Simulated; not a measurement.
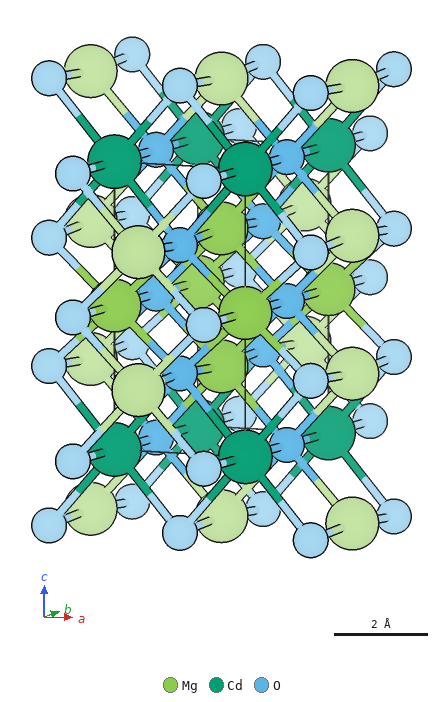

Figure 1. The structure (ball-and-stick view of the cell of the calculation, seen slightly off an axis; neighbours outside the cell are drawn fainter). An atom can appear more than once, as a periodic image.

## Single-point calculation, with input and output: Mg₃CdO₄

Mg₃CdO₄ (Pmmm, 8 atoms in the cell), computed with DFT r2SCAN, scalar-relativistic, plane waves, PAW, no spin polarisation.

The structure was made by a generator, so it may or may not be a known phase.

What the program printed
```
Engine: dft, x86_64-unknown-linux-gnu
Pseudopotentials: kind: paw
Pseudopotential: Mg, paw, valence charge 10, recommended cutoff 500 eV (meta_gga), Mg.paw
Pseudopotential: Cd, paw, valence charge 20, recommended cutoff 500 eV (meta_gga), Cd.paw
Pseudopotential: O, paw, valence charge 6, recommended cutoff 500 eV (meta_gga), O.paw
Functional definition: r2SCAN
  parameter k0 = 0.174
  parameter k1 = 0.065
  parameter a1 = 4.9479
  exchange = r2scan_x(k0 = k0, k1 = k1, a1 = a1)
  correlation = r2scan_c
Crystal: 8 atoms, lattice volume = 86.109 Å³
Basis set: ecut = 500 eV, 2173 PW (Γ), exchange–correlation on 96×144×192 points (64 copies of the dense FFT grid, shifted against one another)
Bands: 45, of which v1, the nominal top of the filled ones, is band 37 counted from 1 (36 counted from 0)
Symmetry: 8 space group operations
Space group: Pmmm (ITA 47), of the structure as read, at distance tolerance 4.4e-5 Å
k-points: 96 of 360
Non-local potential: Mg, projectors of the file, l = 0: 3, l = 1: 2, l = 2: 1
Non-local potential: Cd, projectors of the file, l = 0: 3, l = 1: 2, l = 2: 2, l = 3: 1
Non-local potential: O, projectors of the file, l = 0: 2, l = 1: 2, l = 2: 1
PAW form: soft (Blöchl's): semilocal exchange-correlation on the pseudo side does not see the compensation charge
PAW frozen core: Mg, regenerated for the run's functional (the file was generated under x = pbe(κ = 0.804, μ = 0.2195149727645171), c = pbe(β = 0.06672455060314922))
PAW frozen core: Cd, regenerated for the run's functional (the file was generated under x = pbe(κ = 0.804, μ = 0.2195149727645171), c = pbe(β = 0.06672455060314922))
PAW frozen core: O, regenerated for the run's functional (the file was generated under x = pbe(κ = 0.804, μ = 0.2195149727645171), c = pbe(β = 0.06672455060314922))
PAW one-centre angular grid: Mg, 302 points (default); XC on 224 Gauss nodes
PAW one-centre angular grid: Cd, 590 points (default); XC on 160 Gauss nodes
PAW one-centre angular grid: O, 302 points (default); XC on 160 Gauss nodes
Initial density: read from a saved state, or passed on in memory by an earlier SCF of this step, an earlier step, the calling program or the single point that the run made first
Stability of the state it starts from, as read at its close in the unpolarized treatment: not read negative (Ritz values of 1 − χ₀K, real part plus size of imaginary part, from 0.97 to 1.1, by its mixing steps under the symmetry group of the SCF that read it)
Initial wavefunctions: pseudopotential atomic-orbital guess
Functional: x = r2scan, c = r2scan; τ floored in thin density (d = 2e-4 eV/Å³)
iter 1 solved again at ethr=1.52e-8 eV; its pass at ethr=3.10e-3 eV (dr2=1.12e-5 eV) is discarded
SCF iter   1: F=—  HF=-16330.966211 eV  |F-HF|=—  |Δ(HF+E_count)|=         —  Δρ=3.41e-6  dr2=7.77e-9  dr2_τ=6.69e-10  ethr=1.52e-8  ⟨swp⟩=4.0  Hψ=28768  notcnv=0
preconditioner: auto → Resta (q_TF=auto, 2.660 Å⁻¹)  ε∞=3.8  [insulator: Δε(μ)=2.416 eV  Ē_g=15.621 eV  σ=0.020 eV  W_gap=1.00  n_scr=24 (ndim 8)  ℏωp=25.9 eV  f_vac=0.000  D(μ)=0.00/eV (n_scr^D=0)  ε∞_Penn≈3.8]
SCF iter   2: F=-16330.966211 eV  HF=-16330.966211 eV  |F-HF|=8.19e-10  |Δ(HF+E_count)|=   3.77e-8  Δρ=1.44e-6  dr2=7.63e-10  dr2_τ=4.07e-10  ethr=1.05e-11  ⟨swp⟩=5.0  Hψ=13692  notcnv=0
SCF 1 converged in 2 iterations: F = -16330.966211 eV  dr2 = 7.63e-10
  greatest PAW one-centre occupation: 1.002 electrons in one spin orbital (limit 2), on the Cd atom at site 3 (counted from 0), in its partial waves of l = 1
NSCF: frozen V_eff on 30 k-points
SCF converged after 2 iterations
Free energy (F): -16330.966211 eV
Harris-Foulkes:  -16330.966211 eV  (|F-HF|=8.19e-10)
Internal energy: -16330.966211 eV  (E = F + TS)
E sigma→0 (E₀):  -16330.966211 eV
Fermi energy:    10.484411 eV
--- Per-component energies (eV) ---
  E_band       = -1376.255163
  E_kinetic    = 1446.455507
  E_local      = -8253.195161  (includes V_loc(G=0)·N_el)
  E_nonlocal   = 512.108520
  E_hartree    = 3251.932725
  E_xc         = -549.599483
  E_vxc        = -795.786296  (∫ρ·V_xc dr)
  E_paw        = -5636.981377  (= ΣΔE_a)
  E_vpaw       = -842.516011  (= ΣTr[D̂ρ^β])
  E_aug_tail   = 0.004083  (compensation charges beyond the density's cutoff)
  E_vtau       = 52.809523  (kinetic-family band-sum trace: ∫τ·v_τ [+ j·A + Jᵃ·Aᵃ] dr)
  E_ewald      = -7100.919866
  E_core_change = -0.771159  (= ΣΔE_core)
  E_smearing   = -0.000000  (= −TS)
  E_closure    = -0.000000  (closes the sum)
  Σ components = -16330.966211   (vs F -16330.966211, Δ=0.00e0)
--- Band table (eV; the first three rows and the last of 96) ---
  k-point 0: bands = ["-93.8602", "-67.2846", "-67.2832", "-66.4625", "-54.0906", "-54.0473", "-54.0440", "-32.4050", "-32.3944", "-32.3919", "-32.3831", "-32.3798", "-32.3790", "-31.6006", "-31.5867", "-31.5357", "-9.4316", "-8.7386", "-8.3690", "-8.1905", "1.7594", "2.3250", "2.3960", "2.6949", "2.8634", "4.5917", "5.0335", "5.5562", "6.2715", "6.9546", "7.0188", "7.0520", "7.6394", "8.1685", "8.2211", "8.2805", "8.4523", "11.6926", "16.2277", "17.1670", "18.1585", "19.0326", "19.1090", "20.7241", "21.5444"]
  k-point 1: bands = ["-93.8602", "-67.2845", "-67.2832", "-66.4625", "-54.0906", "-54.0473", "-54.0440", "-32.4036", "-32.3942", "-32.3920", "-32.3829", "-32.3804", "-32.3800", "-31.6006", "-31.5867", "-31.5357", "-9.3934", "-8.7967", "-8.3774", "-8.1678", "1.7786", "2.3169", "2.3953", "2.6949", "2.8860", "4.6710", "5.1293", "5.6297", "6.0527", "6.8793", "7.0916", "7.1168", "7.6184", "7.8566", "8.1345", "8.2678", "8.5184", "12.0308", "15.9006", "17.2725", "18.4959", "19.0666", "19.1603", "20.8320", "20.9893"]
  k-point 2: bands = ["-93.8602", "-67.2844", "-67.2834", "-66.4625", "-54.0906", "-54.0473", "-54.0440", "-32.3999", "-32.3940", "-32.3923", "-32.3841", "-32.3825", "-32.3804", "-31.6006", "-31.5867", "-31.5357", "-9.2853", "-8.9434", "-8.3811", "-8.1370", "1.8158", "2.3013", "2.3940", "2.6949", "2.9356", "4.8909", "5.3406", "5.6615", "5.8918", "6.5746", "7.1962", "7.1963", "7.3377", "7.5462", "8.0193", "8.2381", "8.5974", "12.7405", "15.2061", "17.6788", "18.7401", "19.2644", "19.2874", "20.5664", "21.1725"]
  k-point 95: bands = ["-93.8591", "-67.2828", "-67.2821", "-66.4609", "-54.1131", "-54.0458", "-54.0419", "-32.4088", "-32.4064", "-32.3926", "-32.3924", "-32.3913", "-32.3826", "-31.5993", "-31.5805", "-31.5670", "-8.5000", "-8.4299", "-8.1862", "-8.1509", "1.6642", "1.7063", "2.1504", "2.3154", "2.4360", "4.6190", "4.6344", "5.0878", "5.8062", "6.5949", "6.8274", "6.8992", "7.3224", "7.5193", "7.5255", "7.6302", "8.8171", "16.0916", "17.5049", "17.8127", "18.0717", "19.0352", "19.6677", "20.0599", "20.0998"]
```

This output came from the following input.

The input
```yaml
crystal:
  lattice:
    - [3.0968881132, 0.0, 0.0]
    - [0.0, 4.4298054074, 0.0]
    - [0.0, 0.0, 6.2768072838]
  atoms:
    - { symbol: Mg, position: [0.5, 0.5, 0.2602851335] }
    - { symbol: Mg, position: [0.0, 0.0, 0.5] }
    - { symbol: Mg, position: [0.5, 0.5, 0.7397148665] }
    - { symbol: Cd, position: [0.0, 0.0, 0.0] }
    - { symbol: O, position: [0.0, 0.5, 0.0] }
    - { symbol: O, position: [0.5, 0.0, 0.2770013387] }
    - { symbol: O, position: [0.0, 0.5, 0.5] }
    - { symbol: O, position: [0.5, 0.0, 0.7229986613] }
basis:
  ecutwfc: 500
kpoints:
  mp_grid: { grid: [10, 6, 6] }
hamiltonian:
  xc: r2scan
scf:
  occupations: { method: gaussian, width: 0.02 }
output:
  forces: false
  stress: false
  eigenvalues: true
  eigenstates:
    kpoints:
      - [-0.114583, -0.5, -0.5]
      - [-0.104725299, -0.5, -0.5]
      - [-0.124440701, -0.5, -0.5]
      - [-0.114583, -0.485899491, -0.5]
      - [-0.114583, -0.514100509, -0.5]
      - [-0.114583, -0.5, -0.480020302]
      - [-0.114583, -0.5, -0.519979698]
      - [-0.107612553, -0.490029435, -0.5]
      - [-0.121553447, -0.509970565, -0.5]
      - [-0.107612553, -0.5, -0.48587222]
      - [-0.121553447, -0.5, -0.51412778]
      - [-0.114583, -0.490029435, -0.48587222]
      - [-0.114583, -0.509970565, -0.51412778]
      - [-0.108891654, -0.491859068, -0.488464716]
      - [-0.120274346, -0.508140932, -0.511535284]
      - [0.0, 0.0, 0.0]
      - [0.009857701, 0.0, 0.0]
      - [-0.009857701, 0.0, 0.0]
      - [0.0, 0.014100509, 0.0]
      - [0.0, -0.014100509, 0.0]
      - [0.0, 0.0, 0.019979698]
      - [0.0, 0.0, -0.019979698]
      - [0.006970447, 0.009970565, 0.0]
      - [-0.006970447, -0.009970565, 0.0]
      - [0.006970447, 0.0, 0.01412778]
      - [-0.006970447, 0.0, -0.01412778]
      - [0.0, 0.009970565, 0.01412778]
      - [0.0, -0.009970565, -0.01412778]
      - [0.005691346, 0.008140932, 0.011535284]
      - [-0.005691346, -0.008140932, -0.011535284]
    e_range: [-3.915762, 3.915762]
checkpoint:
  read: start.run
  write: ck
  compress: false
  write_wavefunctions: false
  write_every: 100000
```

Launched with:
```bash
dft run input.yaml --threads 1 --pin off --max-ram 2560MiB --backend cpu --events-out ev --progress --plain --runs-dir out
```

Key numbers

```tsv
quantity	value
outcome	converged
space group (tolerance 0.01 Å)	Pmmm (47)
electrons treated	74
free energy	−16330.9662 eV
Fermi energy	10.484 eV
gap on the k-point mesh	2.42 eV
hardware	1 thread of AMD EPYC (Zen 5), 32 GiB of memory available, shared host
wall time	9.7 s
peak memory	0.73 GiB
```
